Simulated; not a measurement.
**BClH$_{6}$Si$_{2}$: density, localisation and related maps**

The calculation's input:

```
crystal:
  periodic: [false, false, false]
  atoms:
    - {symbol: B, position_ang: [-1.262358, 0.908176, -0.146394]}
    - {symbol: Si, position_ang: [0.681987, 0.716890, -0.696163]}
    - {symbol: Si, position_ang: [0.741059, -1.226736, 0.576706]}
    - {symbol: Cl, position_ang: [-1.397951, -1.209498, 0.686031]}
    - {symbol: H, position_ang: [-2.132081, 0.834492, -0.962282]}
    - {symbol: H, position_ang: [-1.483501, 1.500975, 0.868652]}
    - {symbol: H, position_ang: [1.656672, 1.737394, -0.223922]}
    - {symbol: H, position_ang: [0.974811, 0.395704, -2.119885]}
    - {symbol: H, position_ang: [1.102441, -2.561076, 0.034174]}
    - {symbol: H, position_ang: [1.202021, -1.147421, 1.986181]}
basis:
  gaussian: {orbitals: def2-TZVPP}
hamiltonian: {xc: pbe0, dispersion: d4}
output: {orbitals: {seedname: orbitals}}
```

Command:

```sh
dft run in.yaml --threads 2 --pin off --events-out ev --progress --plain --max-ram 4352MiB
```

Geometry: PBE0-D4/def2-TZVP.

Method: RKS PBE0-D4/def2-TZVPP.

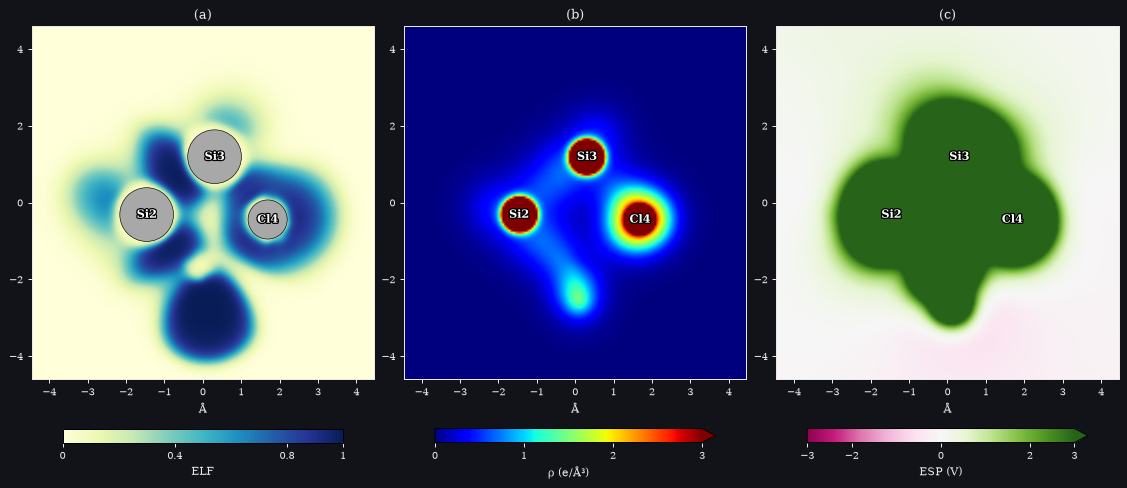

Figure 1. (a) ELF; (b) electron density; (c) molecular electrostatic potential on the plane of atoms Si2, Si3 and Cl4. Grey discs cover the atomic cores in the ELF map.

**Read the bonding off the picture.**

- The section cuts through Si and Cl sites.
- Si–Cl (2.14 Å): the density is about 0.77 e/Å³ at the midpoint; the ELF peaks at about 0.90 between the atoms, as expected for a shared but strongly polarised pair.
- Si–Si (2.32 Å): the density is about 0.63 e/Å³ at the midpoint; the ELF peaks at about 1 between the atoms (localised, covalent bonding).
- The ELF also peaks beside Cl4, away from the bonds: lone-pair regions.
- In this plane, outside the dense part of the molecule, the potential is most negative (−0.5 V) near H5, which lies off the plane.

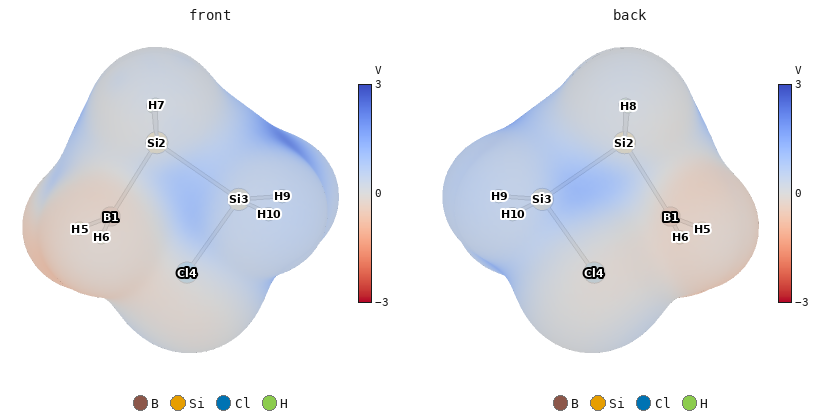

Figure 2. The molecular electrostatic potential painted on the density surface at 0.002 e/bohr³, seen from the front and from behind; red is negative and blue positive.

**Which sites attract a positive test charge, and which a negative one?**

A positive charge is drawn to the negative regions and a negative charge to the positive ones. The most negative region (about −0.7 V) lies over H5, the most positive (about +1.9 V) over Si3.

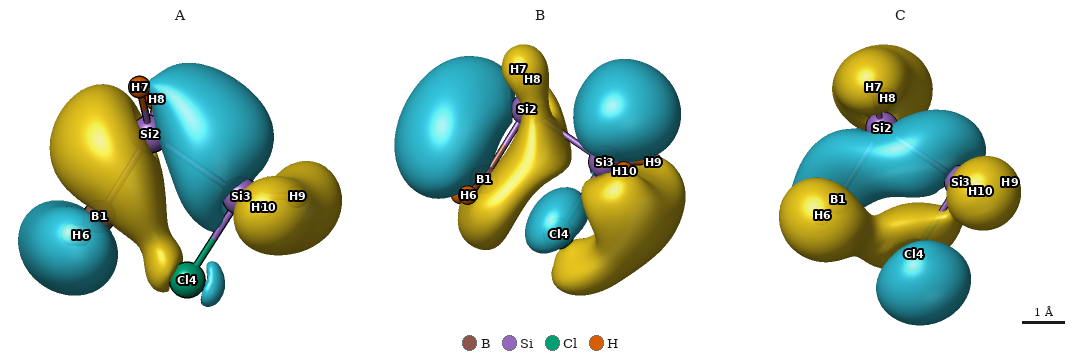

Figure 3. Three frontier orbitals at ±0.06 Å⁻³ᐟ² (yellow and cyan are the two phases), in no order.

**Order the three orbitals by energy and name them.**

C is the HOMO−1 (−8.57 eV). By Hirshfeld shares it lies mainly on Cl4 (about 25 %), Si2 (about 25 %), B1 (about 15 %), Si3 (about 10 %), H8 (about 10 %) and H6 (about 5 %). A is the HOMO (−7.64 eV). It lies mainly on Si2 (about 35 %), B1 (about 25 %), Si3 (about 20 %) and H5 (about 5 %). B is the LUMO (−1.31 eV). Its weight (Hirshfeld) is mainly on Si3 (about 30 %), B1 (about 25 %), Si2 (about 20 %) and Cl4 (about 15 %).

**What is the HOMO–LUMO gap?**

6.33 eV between the orbital energies.

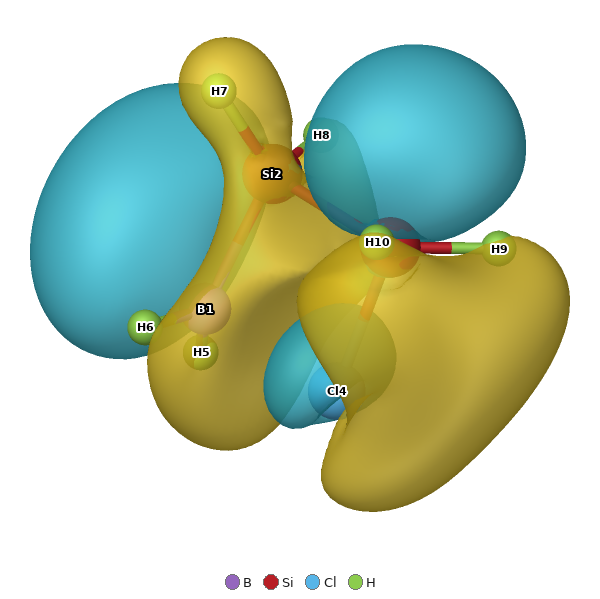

Figure 4. The LUMO at ±0.05 Å⁻³ᐟ² (yellow and cyan are the two phases), seen at a tilt.

**Where does this orbital lie, and at what energy?**

Its weight (Hirshfeld) is mainly on Si3 (about 30 %), B1 (about 25 %), Si2 (about 20 %) and Cl4 (about 15 %). Its energy is −1.31 eV.

Cost: the PBE0-D4/def2-TZVPP single point behind this (10 atoms in its input) needed 5.5 s of wall time on 2 threads of Arm Neoverse V1. The host was shared, so the time is rough. The program was a development build.
